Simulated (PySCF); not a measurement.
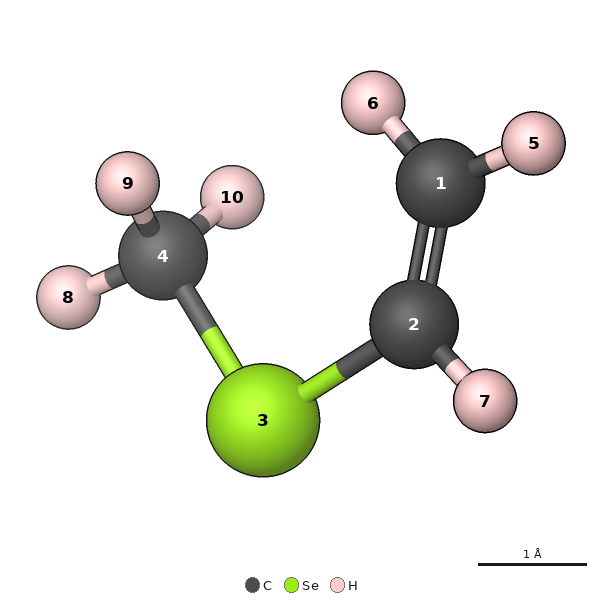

Atoms carry their numbers in the input. The computed structure is the end point of a PBE0-D3(BJ)/def2-SVP optimisation. No frequency run is at hand to confirm it as a minimum.

What are the angles C2–C1–H5, C2–C1–H6, C1–C2–Se3, C1–C2–H7, Se3–C2–H7, C2–Se3–C4, Se3–C4–H8, Se3–C4–H9, Se3–C4–H10?

```
     angle  degrees
  C2–C1–H5    120.0
  C2–C1–H6    123.1
 C1–C2–Se3    128.5
  C1–C2–H7    120.4
 Se3–C2–H7    111.0
 C2–Se3–C4     99.3
 Se3–C4–H8    106.7
 Se3–C4–H9    110.5
Se3–C4–H10    110.7
```

Cost: the PBE0-D3(BJ)/def2-SVP geometry optimisation behind this (10 atoms in its input) took 21 s of wall time on one thread of Arm Neoverse V2, with a peak memory of 0.4 GiB. The host was shared with other jobs.
